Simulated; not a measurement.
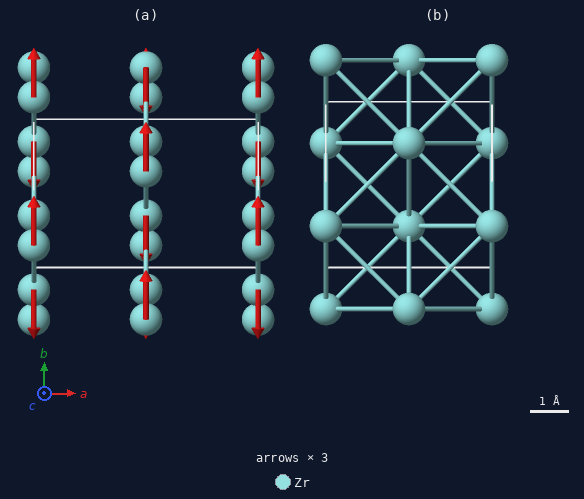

The structure of crystalline Zr (built on the iodine_64 type) (coarse preliminary run) before (left) and after (right) a relaxation, at one scale. The red arrows give the displacements (the part carried along by the change of the cell is left out), 3 times their true length.

A ball-and-stick model of the conventional cell (2 times the calculation's cell), seen along the c axis. Lengths and directions refer to the drawn axes.

Case: iodine type (Cmce, No. 64).

Method: DFT PBEsol, scalar-relativistic, plane waves, PAW. Set-up: plane-wave cutoff 420 eV; k-point mesh 6 × 6 × 2; occupations gaussian; smearing width 0.1 eV; no spin polarisation; cell and atoms relaxed; force threshold 0.04 eV/Å; at most 70 steps.

**Summarise the run.**

The energy falls by 810 meV per atom in 9 accepted moves (10 points after the start). The largest force component goes from 2.8 to 0.00045 eV/Å. The pressure goes from −1.09 to −0.19 GPa. At 1 point the geometry stayed and the basis and grid were re-selected for the new cell (energy shift of 0.6 meV per atom at most each time). The largest moves relative to the cell, 0.45 Å, are those of Zr atoms. The drawn cell changes as follows: a 6.049 → 4.482 Å (−25.9 %), b 3.998 → 4.476 Å (+12.0 %), c 8.155 → 8.870 Å (+8.8 %); the volume changes by −9.8 %. Near-neighbour distances that change, for instance: Zr–Zr 2.254 → 3.151 Å, Zr–Zr 3.722 → 3.153 Å, Zr–Zr 3.665 → 3.152 Å, Zr–Zr 3.626 → 3.167 Å. Among the angles between lasting bonds that change: Zr–Zr–Zr 105.2° → 89.5°, Zr–Zr–Zr 167.0° → 180.0°, Zr–Zr–Zr 169.5° → 180.0°. The space group (tolerance 0.01 Å) goes from Cmce (No. 64) to I4/mmm (No. 139).

Limits of the set-up: the k-point mesh is coarse for a cell with partly filled bands.

Time and hardware: the PBEsol cell relaxation behind this (4 atoms in its input) needed 55 s of wall time on one thread (processor not recorded). The program was a development build.
